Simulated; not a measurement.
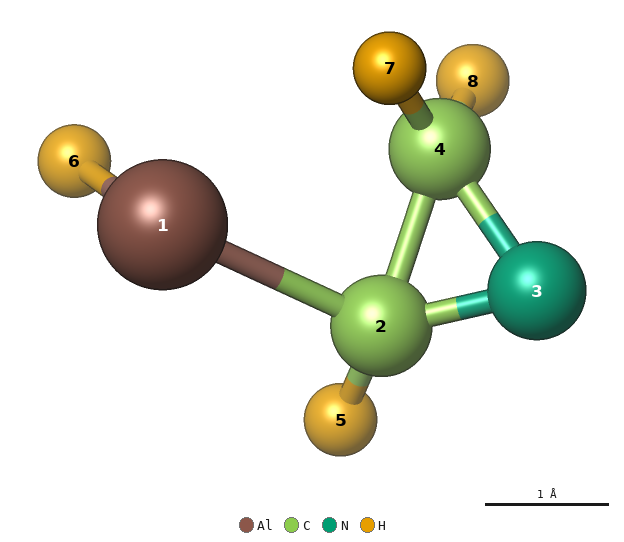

Orthographic view. Depth is shown by fading: the farther an atom, the more it takes the colour of the background. The geometry was computed by an optimisation with PBE-D4/def2-SVP. No frequency run is at hand to confirm it as a minimum.

Write a Z-matrix (Å, degrees) in the order of the atom numbers, with these reference atoms: 2 to 1; 3 to 2, 1; 4 to 3, 2, 1; 5 to 2, 3, 4; 6 to 1, 2, 5; 7 to 4, 3, 2; 8 to 4, 7, 3.

```
Al 
C    1   2.069
N    2   1.329   1   131.8
C    3   1.447   2    66.2   1   -49.9
H    2   1.113   3   125.1   4   126.7
H    1   1.643   2   103.7   5   -56.3
H    4   1.139   3   118.0   2    99.4
H    4   1.106   7   113.9   3  -146.0
```

The calculation behind this (8 atoms in its input) needed 21 s (wall time) on 2 threads of Intel Xeon Platinum 8488C. The host was shared, and the program was a development build.
